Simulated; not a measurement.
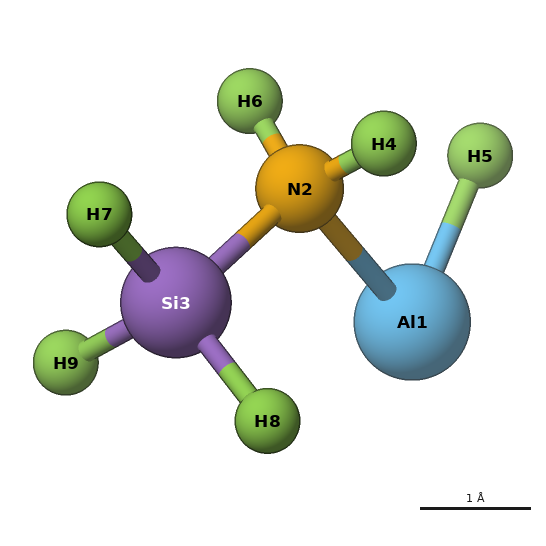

The view is orthographic, and the bar gives the scale. The geometry was computed by an optimisation with PBE-D4/def2-SVP. No frequency run is at hand to confirm it as a minimum.

Reconstruct the coordinates (Å) as seen: x to the right, y up, z towards the viewer, origin at the mean of the atomic positions.

```xyz
9
AlH6NSi
Al   1.29  -0.69  -1.76
N    0.27   0.52  -0.09
Si  -0.86  -0.52   0.86
H    1.03   0.93   0.46
H    1.91   0.82  -2.22
H   -0.19   1.32  -0.57
H   -1.56   0.28   1.93
H   -0.03  -1.59   1.48
H   -1.86  -1.06  -0.10
```

The calculation behind this (9 atoms in its input) took 9 s (wall time) on 2 threads of Intel Xeon 6975P-C. The host was shared, so the time is rough. The program was a development build.
